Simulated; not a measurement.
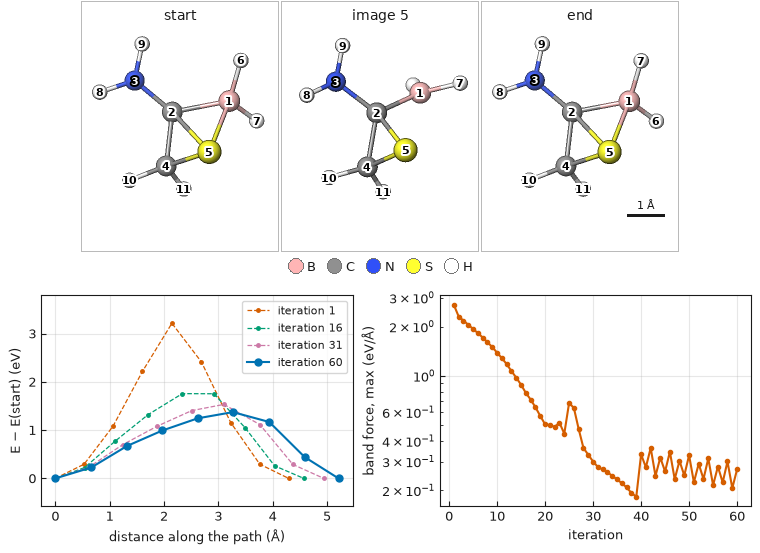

A nudged-elastic-band calculation for C2H6BNS. Images are numbered from 0 (start) to 8 (end). The plot follows the band through its iterations. The picture is a ball-and-stick view, seen face on.

Method: RKS PBE/def2-SVP. Run with 7 movable images; climbing image; force threshold 0.05 eV/Å; iteration limit 60; optimiser L-BFGS; largest step 0.02 Å; starting path by image-dependent pair potential.

Question: Judge this run.

Answer: The result isn't final. The band hadn't converged when the run stopped after 60 iterations. The largest component of the band force went from 2.7 to 0.27 eV/Å. The barrier read from it is provisional, though the highest image hardly moved in the last two iterations. The step length is far from the usual. The first iteration put the highest image at 3.21 eV. The barrier is about 1.37 eV in both directions, with image 5 at the top; the ends have the same energy.

Run time: the PBE/def2-SVP path search behind this (11 atoms in its input) lasted 6.7 min of wall time on 2 threads of Intel Xeon 6975P-C (Granite Rapids), with a peak memory of 0.16 GiB. The host was shared, so the time is rough. The program was a development build.
